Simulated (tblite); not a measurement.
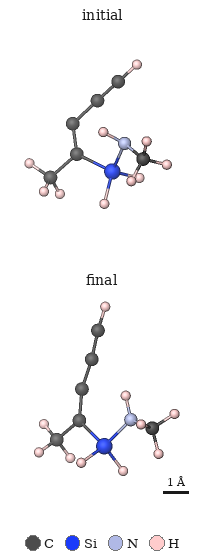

The structure of C6H10NSi (multiplicity 2) before (top) and after (bottom) a relaxation, at one scale.

The picture is a ball-and-stick view, seen from a free direction.

The calculation used GFN2-xTB geometry optimisation, gas phase (tblite 0.8.0). 

Question: What changed between the two?

Answer: The largest move after the best rigid fit is that of an H atom, 1.61 Å. By element the largest moves are H 1.61 Å, C 1.07 Å, Si 0.69 Å, N 0.54 Å. Near-neighbour distances that change, for instance: C–C 1.437 → 1.321 Å, N–Si 1.798 → 1.709 Å, C–Si 1.834 → 1.910 Å, H–N 1.063 → 1.009 Å. Bond angles that change, for instance: C–C–C 119.9° → 160.4°, Si–N–C 112.7° → 123.9°, Si–N–H 107.8° → 118.7°. Among other motions, groups turn about C–Si by about 40°. Over 176 geometry steps the energy falls by 24.7 kcal/mol. Cost: 1.3 s on 1 thread of Arm Neoverse V2, on a shared host.
